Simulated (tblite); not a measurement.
**Molecular dynamics of C₄H₈O₂**

C₄H₈O₂ (methyl propionate), SMILES CCC(=O)OC, computed with GFN2-xTB Langevin dynamics, gas phase (tblite 0.8.0).

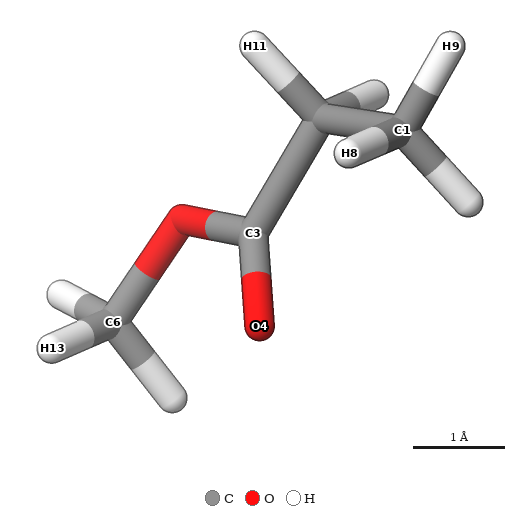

**Figure 1.** The structure as given in the input (stick view, seen at a tilt; atoms are numbered from 1 in the order of the input).

### The input
```
{"job": {"kind": "md", "xc": "GFN2-xTB", "basis": "xTB", "temperature": 300, "steps": 2000, "every": 50}, "charge": 0, "multiplicity": 1}
C     -2.237284     0.213361    -0.597811
C     -1.076135    -0.530891     0.045991
C      0.245991     0.154761    -0.211956
O      0.408318     1.163324    -0.843319
O      1.248784    -0.522850     0.369440
C      2.551068     0.020751     0.202725
H     -2.092774     0.277520    -1.673059
H     -2.299275     1.225110    -0.205855
H     -3.173688    -0.300979    -0.397420
H     -1.002572    -1.550045    -0.339311
H     -1.207643    -0.602333     1.127715
H      3.228618    -0.646997     0.728267
H      2.598227     1.026726     0.624904
H      2.807687     0.072070    -0.857454
```

The first line tells a small driver script what to run in tblite; the rest is the geometry in Å.

Command:
```bash
OMP_NUM_THREADS=1 python <driver script> task.json out
```

### Output
```
t/fs     T/K      E/eV
    0.0   232.4   -565.54607
   25.0   138.3   -565.25515
   50.0   255.2   -565.30937
   75.0   236.0   -565.23200
  100.0   257.6   -565.24626
  125.0   240.9   -565.17873
  150.0   286.2   -565.26379
  175.0   323.7   -565.18354
  200.0   261.2   -565.11148
  225.0   327.8   -565.16700
  250.0   352.5   -565.21251
  275.0   245.6   -565.07245
  300.0   257.6   -565.13403
  325.0   337.4   -565.16944
  350.0   330.4   -565.09637
  375.0   402.4   -565.07884
  400.0   230.3   -564.98558
  425.0   229.3   -564.79720
  450.0   387.9   -565.05818
  475.0   368.9   -565.08593
  500.0   247.8   -565.03509
  525.0   283.7   -565.07704
  550.0   335.4   -565.16010
  575.0   204.1   -564.87889
  600.0   330.1   -565.11481
  625.0   304.7   -565.16859
  650.0   355.9   -565.05490
  675.0   295.1   -565.03433
  700.0   272.4   -564.94916
  725.0   362.1   -565.13175
  750.0   296.4   -565.01483
  775.0   210.1   -564.96701
  800.0   270.9   -565.01256
  825.0   275.2   -565.08949
  850.0   275.7   -564.90072
  875.0   378.1   -565.03808
  900.0   301.4   -564.96540
  925.0   307.6   -565.05204
  950.0   321.1   -565.10888
  975.0   307.1   -565.16382
 1000.0   270.3   -565.03055
```

### Trajectory as extended XYZ (Å, eV, eV/Å), 15 of the 41 frames kept, from step=0 to step=40
```
14
Properties=species:S:1:pos:R:3:forces:R:3 step=0 time_fs=0.0 energy=-565.54607 temperature=232.4
C    -2.2373    0.2134   -0.5978    0.0068  -0.0032   0.0027
C    -1.0761   -0.5309    0.0460   -0.0033  -0.0033   0.0005
C     0.2460    0.1548   -0.2120   -0.0034   0.0003  -0.0011
O     0.4083    1.1633   -0.8433   -0.0035  -0.0040   0.0026
O     1.2488   -0.5228    0.3694    0.0004   0.0018  -0.0013
C     2.5511    0.0208    0.2027   -0.0005   0.0003  -0.0007
H    -2.0928    0.2775   -1.6731   -0.0009   0.0031   0.0042
H    -2.2993    1.2251   -0.2059    0.0006  -0.0021  -0.0040
H    -3.1737   -0.3010   -0.3974    0.0058   0.0035  -0.0013
H    -1.0026   -1.5500   -0.3393   -0.0017  -0.0004  -0.0017
H    -1.2076   -0.6023    1.1277   -0.0040   0.0016   0.0001
H     3.2286   -0.6470    0.7283    0.0009   0.0017   0.0002
H     2.5982    1.0267    0.6249    0.0037  -0.0030  -0.0052
H     2.8077    0.0721   -0.8575   -0.0009   0.0035   0.0051
14
Properties=species:S:1:pos:R:3:forces:R:3 step=3 time_fs=75.0 energy=-565.23200 temperature=236.0
C    -2.3198    0.2759   -0.7207   -0.8907  -0.6490   2.4570
C    -1.2167   -0.4573    0.0715   -0.9330  -0.7129  -0.3171
C     0.0986    0.1914   -0.1935    0.9352   0.7367  -0.4286
O     0.3292    1.2676   -0.7315   -0.4756  -1.8868   1.0150
O     1.0556   -0.6513    0.2857   -0.5520   0.5993  -0.3323
C     2.3564   -0.1394    0.3286    1.3177  -1.0590   0.4103
H    -2.0369    0.3672   -1.7101    0.7347   0.5669  -1.7830
H    -2.4864    1.2476   -0.2190   -0.0139  -0.4671  -0.6155
H    -3.2623   -0.3017   -0.7445    0.3706   0.2850   0.3919
H    -1.1633   -1.5547   -0.1434    0.1082   0.8057  -0.4230
H    -1.3941   -0.4962    1.1533   -0.0763   0.5682  -0.0803
H     2.6817   -0.1935    1.4025    0.0032   0.0789  -0.9623
H     2.3605    0.8663   -0.0373    0.0869   0.7176  -0.0901
H     3.0380   -0.7498   -0.3343   -0.6150   0.4163   0.7582
14
Properties=species:S:1:pos:R:3:forces:R:3 step=6 time_fs=150.0 energy=-565.26379 temperature=286.2
C    -2.2253    0.1565   -0.9577    0.3599   1.0775  -0.2005
C    -1.2935   -0.4280    0.0745    0.3419   0.1991   0.6445
C     0.1285    0.1045   -0.0509   -0.9095   0.1730  -0.7811
O     0.4881    1.0159   -0.7456   -0.0240   0.2457  -0.0126
O     0.9390   -0.6736    0.6310   -0.2061  -0.5365   0.6094
C     2.2994   -0.4607    0.4409    1.0332  -0.5360  -1.0987
H    -2.0369   -0.3723   -1.8810   -0.5169  -0.1923  -0.2114
H    -1.9196    1.1834   -1.1693    0.0261   0.1281   0.1200
H    -3.2694    0.2173   -0.6769   -0.0038  -0.4882   0.0030
H    -1.1817   -1.4744   -0.1430   -0.0889  -0.7008   0.3005
H    -1.5693   -0.3081    1.1378   -0.2075   0.0266  -0.5277
H     2.5120    0.5839    0.2410    0.1206   0.3584   0.5759
H     2.6176   -0.9501   -0.5201   -0.1259  -0.0670   0.7468
H     2.7951   -0.9151    1.2975    0.2010   0.3124  -0.1682
14
Properties=species:S:1:pos:R:3:forces:R:3 step=9 time_fs=225.0 energy=-565.16700 temperature=327.8
C    -1.9926   -0.1415   -1.0753    0.2333  -0.1814  -0.7214
C    -1.2920   -0.1625    0.3171    0.6008  -0.2599  -2.1879
C     0.1660   -0.0794   -0.0830    0.1550  -0.0607   0.1531
O     0.6027    0.5979   -0.9798    0.1658  -0.2877   0.6088
O     0.8708   -0.9333    0.6736   -0.1696   0.3652   0.1285
C     2.2677   -0.9979    0.4954   -0.0776  -0.3484  -0.3602
H    -1.6482   -0.9437   -1.8513   -0.1423   1.4692   1.6264
H    -1.8929    0.8801   -1.5227    0.0649  -1.0688   0.2744
H    -3.0249   -0.3421   -0.9135   -0.9364  -0.0275  -0.0106
H    -1.4648   -1.0867    0.8526   -0.1073   0.0399   0.1682
H    -1.5245    0.7195    0.8843   -0.3811   0.1993   0.2552
H     2.5112   -0.6559   -0.4941    0.1303  -0.0451  -0.7881
H     2.5178   -2.0531    0.6221    0.3243   0.2739   0.1607
H     2.7828   -0.3129    1.1490    0.1400  -0.0681   0.6928
14
Properties=species:S:1:pos:R:3:forces:R:3 step=11 time_fs=275.0 energy=-565.07245 temperature=245.6
C    -2.2684   -0.3556   -1.0240    0.2847   0.3919  -0.5687
C    -1.3149   -0.2001    0.1194    0.5716   0.5622   2.2105
C     0.2150   -0.3245   -0.0978   -1.4489   0.8966  -0.8355
O     0.7624    0.4550   -0.8287    0.4629   0.4178  -0.6636
O     0.8741   -1.2266    0.5844    0.6622  -1.0314   0.0643
C     2.3112   -1.2393    0.3068   -1.2353   0.1606  -1.1485
H    -2.3964   -1.3617   -1.2824   -0.3072  -1.6793  -0.1503
H    -1.8058    0.0763   -1.8824    0.2159   0.6921  -0.7483
H    -3.2552    0.0863   -0.8999    0.2581   0.1159   0.4103
H    -1.5676   -0.8288    0.9739   -0.1476  -0.3175  -0.0528
H    -1.4407    0.8390    0.4979    0.2560  -0.3258  -0.1869
H     2.5223   -1.3747   -0.7969   -0.4085  -0.4105   1.1314
H     2.7433   -1.9627    0.9648    0.1783  -0.3732   0.0532
H     2.6331   -0.2452    0.4937    0.6579   0.9004   0.4849
14
Properties=species:S:1:pos:R:3:forces:R:3 step=14 time_fs=350.0 energy=-565.09637 temperature=330.4
C    -2.1034   -0.5174   -1.0174   -0.8436   1.6475   2.2916
C    -1.2127   -0.1923    0.2385   -0.3736  -0.3115  -0.9947
C     0.2605   -0.3645   -0.1151   -0.3787   0.3135   0.6391
O     0.7633    0.4285   -0.8756    0.6577  -1.1100   0.4425
O     0.8502   -1.4127    0.5623   -2.0481   1.5067  -0.6181
C     2.1724   -1.7590    0.3212    0.8339   0.8987   0.7382
H    -2.1099   -1.5312   -1.2531    0.1343  -1.5058  -0.3911
H    -1.9150    0.0948   -1.8669    0.6065   0.3274  -0.4727
H    -3.1061   -0.2141   -0.6514    0.1982  -0.4344  -0.4692
H    -1.5646   -0.7669    1.0804    0.2470  -0.6047   0.1350
H    -1.4548    0.8372    0.4918    0.5425   0.2767  -0.1152
H     2.1701   -2.4485   -0.5103    0.5690  -0.1453  -0.2355
H     2.5120   -2.2185    1.2754    0.0162   0.0569  -0.7339
H     2.7530   -0.8131    0.1503   -0.1614  -0.9154  -0.2161
14
Properties=species:S:1:pos:R:3:forces:R:3 step=17 time_fs=425.0 energy=-564.79720 temperature=229.3
C    -1.8333   -0.6649   -0.9258    0.4366   0.2652  -0.0644
C    -1.1202   -0.0447    0.2696    0.8889   0.9473   0.1636
C     0.3340   -0.2651   -0.0336    3.6569  -0.5748  -1.7303
O     0.9861    0.4245   -0.8485   -1.7815  -1.9311   2.5166
O     0.8700   -1.4223    0.5492   -1.9472   1.4825  -0.1190
C     2.1687   -2.0189    0.4408   -1.1916   1.4302   0.9140
H    -1.5435   -1.7216   -0.9628   -0.1026   0.2545  -0.1986
H    -1.3659   -0.1002   -1.7458   -0.8511  -0.5950  -0.3207
H    -2.9263   -0.6229   -0.8864    0.4086   0.3490  -0.0791
H    -1.4698   -0.4163    1.2127    0.1373  -0.4098   0.4343
H    -1.0850    1.0627    0.3130   -0.9728  -0.3367  -0.2171
H     1.9245   -3.0387    0.2572    0.3788  -0.7822  -0.3183
H     2.6011   -1.8692    1.4354    0.2807  -0.2467  -0.1518
H     2.7292   -1.5028   -0.2954    0.6590   0.1476  -0.8291
14
Properties=species:S:1:pos:R:3:forces:R:3 step=20 time_fs=500.0 energy=-565.03509 temperature=247.8
C    -1.7829   -0.7459   -0.6167   -1.5674  -0.2331  -1.7007
C    -0.9792    0.1769    0.1988    2.4490   0.9881   1.1270
C     0.5366   -0.2642    0.0552   -0.9167   0.7119   0.3686
O     1.3430    0.2982   -0.6614   -1.1305  -0.5951   0.8069
O     0.8278   -1.3793    0.7859    1.2431   1.3081  -1.7557
C     2.1946   -1.8073    0.3738   -2.2781  -0.6138   0.9648
H    -1.6089   -1.7948   -0.3765   -0.1506   0.1629   0.0869
H    -1.5566   -0.6054   -1.7253   -0.3820  -0.1712   1.3333
H    -2.8480   -0.4589   -0.4162    0.6797  -0.6478  -0.5244
H    -1.2845    0.1912    1.2687    0.3417  -0.3354  -0.5760
H    -1.0805    1.2216   -0.1561    0.2329  -0.5083   0.0270
H     2.1839   -2.8289    0.7575    0.5872   0.1189  -0.2498
H     2.8981   -1.1466    0.8303    0.5288   0.1711   0.3103
H     2.2085   -1.7011   -0.7010    0.3632  -0.3564  -0.2179
14
Properties=species:S:1:pos:R:3:forces:R:3 step=23 time_fs=575.0 energy=-564.87889 temperature=204.1
C    -1.7730   -0.7960   -0.4565   -0.2025   1.6930  -0.7109
C    -0.9098    0.2373    0.3663    0.3241  -1.9316  -0.5672
C     0.5571   -0.1464    0.1054    1.0271   1.0636  -2.2025
O     1.3224    0.4581   -0.6475   -1.1103  -1.2704   1.5468
O     0.8278   -1.3110    0.7197   -0.8993  -0.2795   0.6222
C     1.9625   -2.1338    0.4079    0.0924   2.1319  -2.0471
H    -1.6540   -1.7851   -0.1067    0.1441  -0.8369   0.4611
H    -1.5062   -0.7691   -1.5253    0.3484   0.0377   0.3952
H    -2.8441   -0.5351   -0.4900    0.4166   0.0116   0.5797
H    -0.9297    0.0041    1.4109   -0.9076   0.0870   0.7700
H    -1.2426    1.2381    0.1480    0.4940   0.2224  -0.1447
H     2.3052   -2.7120    1.2348   -0.1360  -0.1108   0.6724
H     2.7200   -1.3042    0.1412   -0.3957  -1.7793  -0.2130
H     1.6345   -2.8222   -0.4424    0.8047   0.9613   0.8380
14
Properties=species:S:1:pos:R:3:forces:R:3 step=26 time_fs=650.0 energy=-565.05490 temperature=355.9
C    -1.7898   -0.3878   -0.3547    0.2603  -1.0827  -0.1214
C    -0.8038    0.4935    0.3462    0.1045   0.4306   1.1949
C     0.5776   -0.0937    0.1215   -0.1855   1.6165  -1.2919
O     1.4392    0.4619   -0.5338   -0.5084  -0.3882   0.7005
O     0.6416   -1.2982    0.6229    2.4672  -1.1363  -0.1040
C     1.9974   -1.8974    0.4726   -0.4217   1.2635  -1.0676
H    -1.7122   -1.3818    0.0609   -0.2834  -0.2905   0.6048
H    -1.5190   -0.5721   -1.3471    0.5929   0.1901  -1.9291
H    -2.8009   -0.0961   -0.3890   -1.0591   0.6967   0.4742
H    -1.0387    0.3407    1.4111    0.2289   0.5537  -0.0201
H    -0.8260    1.5698    0.0912   -0.0406  -0.6710  -0.0491
H     2.4519   -1.8947    1.4383    0.2037  -0.2465   0.5522
H     2.6516   -1.2931   -0.2404   -1.0213  -0.2714   0.8893
H     1.9199   -2.8578    0.0086   -0.3375  -0.6645   0.1673
14
Properties=species:S:1:pos:R:3:forces:R:3 step=29 time_fs=725.0 energy=-565.13175 temperature=362.1
C    -1.8854   -0.3766   -0.4201   -0.4805   0.1472   0.2407
C    -0.7701    0.4740    0.2659   -1.8014   0.4627  -0.9914
C     0.5843   -0.0925    0.0337    2.0230   1.2812   0.3865
O     1.4756    0.5202   -0.5570   -1.4933  -1.6256   0.7386
O     0.7660   -1.2344    0.7441    0.4886   0.1479  -0.8330
C     2.0019   -1.9155    0.5653    1.3057   0.4273   0.1314
H    -1.8795   -1.4600   -0.2863    0.8219   0.1426   0.1743
H    -1.9281   -0.1841   -1.4831    0.0925   0.0716  -0.1817
H    -2.8520   -0.1107    0.0148    0.0598   0.3804  -0.1521
H    -1.0765    0.5390    1.2996    0.5265  -0.2519   0.5027
H    -0.8527    1.5363   -0.1228    0.3566  -1.1949   0.1425
H     2.7866   -1.6934    1.3310   -0.8316   0.3807  -0.1446
H     2.4873   -1.6711   -0.3900   -0.3947   0.1576   0.0185
H     1.8907   -2.9806    0.6156   -0.6729  -0.5268  -0.0323
14
Properties=species:S:1:pos:R:3:forces:R:3 step=31 time_fs=775.0 energy=-564.96701 temperature=210.1
C    -1.8481   -0.4349   -0.1564   -0.0779  -1.0414  -1.3302
C    -0.7358    0.4809    0.2863   -1.4791   0.8175   1.7139
C     0.6060   -0.0781    0.0985   -2.4017  -2.4215   1.7597
O     1.4903    0.4967   -0.3721    3.6702   1.9259  -1.8178
O     0.6881   -1.3231    0.6350    0.3208   0.0815   0.3738
C     1.9801   -1.8505    0.6794    1.9246  -0.7033  -1.8835
H    -1.5628   -1.4143    0.2560   -0.5404   0.1369  -0.3125
H    -1.8552   -0.5019   -1.2846    0.0406  -0.0445   1.1102
H    -2.8751   -0.1963    0.1383    0.5182   0.2621   0.1896
H    -0.8476    0.6546    1.3968    0.0947  -0.1384  -0.7790
H    -0.7463    1.4520   -0.1689   -0.1963   0.5436  -0.4180
H     2.7319   -1.3532    1.2790   -0.5786   0.2130   1.3312
H     2.5195   -1.6386   -0.2876   -0.8168  -0.4747  -0.1059
H     2.0135   -2.9520    0.8180   -0.4783   0.8433   0.1687
14
Properties=species:S:1:pos:R:3:forces:R:3 step=34 time_fs=850.0 energy=-564.90072 temperature=275.7
C    -1.8481   -0.4130    0.1116    0.6021   1.5006  -0.8035
C    -0.6700    0.5957    0.1984    0.5505  -3.2691  -0.7671
C     0.7483   -0.1783    0.2272   -4.1366   0.1060   0.5820
O     1.6881    0.4467   -0.0760    2.9219   0.8218  -0.5333
O     0.6895   -1.4875    0.5675    0.2560   1.3898  -0.7037
C     1.9330   -2.1390    0.6849    0.2632  -1.2338   0.9566
H    -1.9323   -0.9081    1.0603   -0.4305  -0.2871   0.0421
H    -1.5868   -1.0949   -0.7042   -0.5484  -0.0309   0.3653
H    -2.7117    0.2405   -0.1646    0.2860  -1.1071   0.4071
H    -0.8227    1.2291    1.0101    0.2549   0.8611   1.5463
H    -0.7193    1.1971   -0.6829    0.5134   0.3611  -0.6638
H     2.2232   -2.0914    1.7377   -0.1124  -0.2624   0.2874
H     2.8196   -1.7827    0.1872   -0.2517   0.7901  -0.8521
H     1.8022   -3.1940    0.3921   -0.1683   0.3600   0.1368
14
Properties=species:S:1:pos:R:3:forces:R:3 step=37 time_fs=925.0 energy=-565.05204 temperature=307.6
C    -1.8172   -0.3954    0.2717    1.1549   1.2983   0.0110
C    -0.6090    0.5051   -0.1229   -2.2790   2.0022  -0.1416
C     0.7370   -0.0588    0.1576   -2.1592  -1.1252  -0.7532
O     1.7047    0.6021    0.0816    2.5567   0.8953   0.3002
O     0.6670   -1.3899    0.3238    0.7646  -0.5135   0.0861
C     1.9312   -2.0361    0.5366    0.5057  -0.0099   0.6232
H    -1.5725   -0.7425    1.2802   -0.6764   0.0289  -0.1965
H    -1.7811   -1.2135   -0.4097   -0.5895  -0.6279  -0.2548
H    -2.7336    0.2285    0.2075    0.5537  -0.8575   0.1517
H    -0.7810    1.5014    0.4247    0.7376  -1.1997  -0.4934
H    -0.6748    0.8322   -1.2149    0.2250  -0.6649   1.1249
H     1.8570   -3.1405    0.7678   -0.4358   1.4324  -0.1197
H     2.4197   -1.4582    1.3480   -0.0767  -0.6605  -0.0352
H     2.6071   -1.9200   -0.3132   -0.2816   0.0020  -0.3026
14
Properties=species:S:1:pos:R:3:forces:R:3 step=40 time_fs=1000.0 energy=-565.03055 temperature=270.3
C    -1.7689   -0.3019    0.6512    0.8248   1.8464   1.3142
C    -0.7017    0.4155   -0.2189   -0.6279   0.3989   0.5597
C     0.6980   -0.0948    0.1086   -2.9287  -1.5937  -0.5630
O     1.5758    0.6044    0.4526    1.8061   0.7996   0.4698
O     0.7142   -1.4816    0.0634    0.8694   1.7229   0.6256
C     1.9364   -2.0387    0.5415    1.0740   0.1367  -1.4776
H    -1.6080   -0.0358    1.7182   -0.2719  -0.3211  -0.5420
H    -1.6650   -1.3392    0.5112    0.0154  -1.1296  -0.0313
H    -2.7458    0.0322    0.3464   -0.3040   0.0528   0.0124
H    -0.7464    1.5540   -0.1423    0.1483  -1.5440  -0.0114
H    -1.0957    0.0766   -1.1516    0.6797   0.2302  -1.2778
H     2.2796   -2.6947   -0.3281   -0.2106   0.3647   1.4860
H     1.8049   -2.5245    1.5041   -0.1993  -0.3791  -0.2570
H     2.7270   -1.2426    0.7008   -0.8752  -0.5847  -0.3077
```

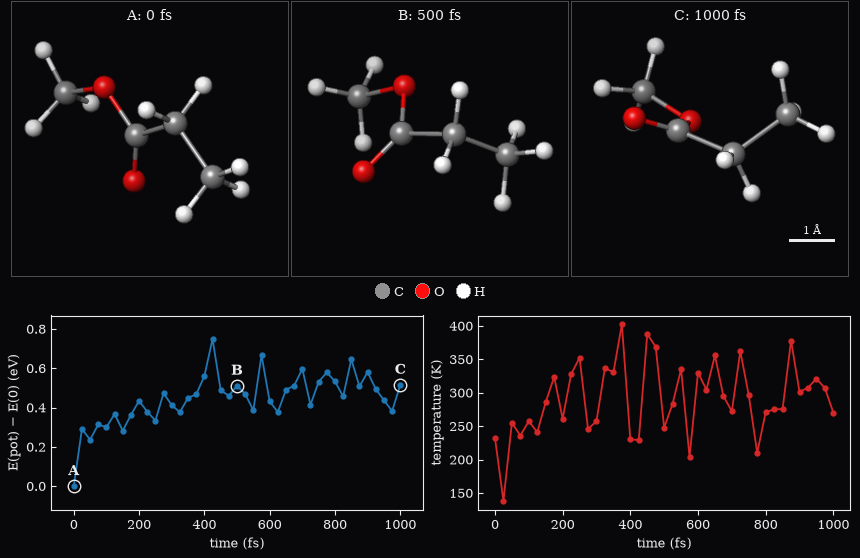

**Figure 2.** Frames of the molecular dynamics (ball-and-stick, seen at a tilt) above the curves, on which the letters mark them. The trajectory kept here has 41 frames over 1000 fs. The temperature starts at 232 K, ranges from 138 to 402 K and averages 295 K over the second half. The potential energy ends 0.516 eV above its first value. After an unweighted best fit of the last frame on the first, the root-mean-square displacement is 1.05 Å, and O4 has moved furthest (2.39 Å).

### Key numbers

- outcome: finished
- mean temperature over the second half: 295 K
- trajectory: 41 frames kept, 1000 fs
- hardware: 1 CPU thread, shared host
- wall time: 5.3 s
- peak memory: 0.18 GiB

Hardware: one thread of Intel Xeon 6975P-C. The machine was shared with other jobs.
